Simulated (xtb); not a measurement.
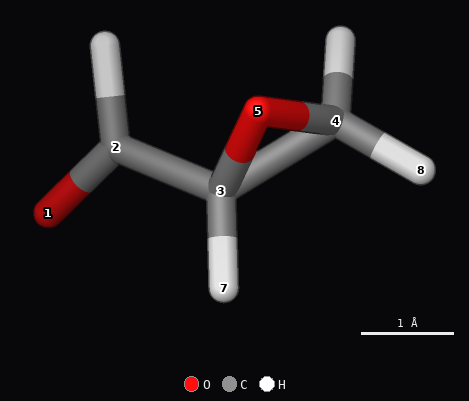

The structure as given in the input (stick view, seen at a tilt; atoms are numbered from 1 in the order of the input). Bond lengths as drawn: C–C 1.47 to 1.48 Å, C–H 1.09 to 1.11 Å and C–O 1.20 to 1.42 Å.

## C3H4O2: optimise+frequencies calculation

The run: optimise+frequencies calculation of C3H4O2, multiplicity 3. Method and program: GFN2-xTB (xtb 6.7.1).

The geometry comes from this level: PBE0-D4/def2-TZVP.

**Input (mol.json)**
```
{"schema_name": "qcschema_molecule", "schema_version": 2, "symbols": ["O", "C", "C", "C", "O", "H", "H", "H", "H"], "geometry": [-0.52005263, 4.14719295, 1.7290994, -0.41933023, 2.51201294, 0.1642172, 0.91311566, 0.07218754, 0.53649325, -0.31388351, -2.23441217, -0.40137783, 1.71001317, -1.1357254, -1.72305228, -1.34265041, 2.69456048, -1.71435954, 2.19680662, -0.03666069, 2.13557949, 0.09089583, -4.00225096, 0.56143763, -2.14786271, -2.10458798, -1.32072959], "molecular_charge": 0, "molecular_multiplicity": 3}
```

Launch command:
```bash
xtb mol.json --molden --ohess normal --gfn 2 | tee out.txt
```

**Output**
```
* xtb version 6.7.1
########################################################################
[ERROR] Program stopped due to fatal error
-2- reading geometry input 'mol.json' failed
-1- JSON support not enabled
########################################################################
```

**Standard error**
```
ERROR STOP
Error termination. Backtrace:
abnormal termination of xtb
```

**Outcome**

- outcome: refused by the program
- hardware: 1 thread of Arm Neoverse V1, 24 GiB of memory available, shared host

The program refused the input.

Time and hardware: the xtb run behind this (9 atoms in its input) lasted 0.02 s of wall time on one thread of Arm Neoverse V1. The machine was shared with other jobs, which can slow a run.
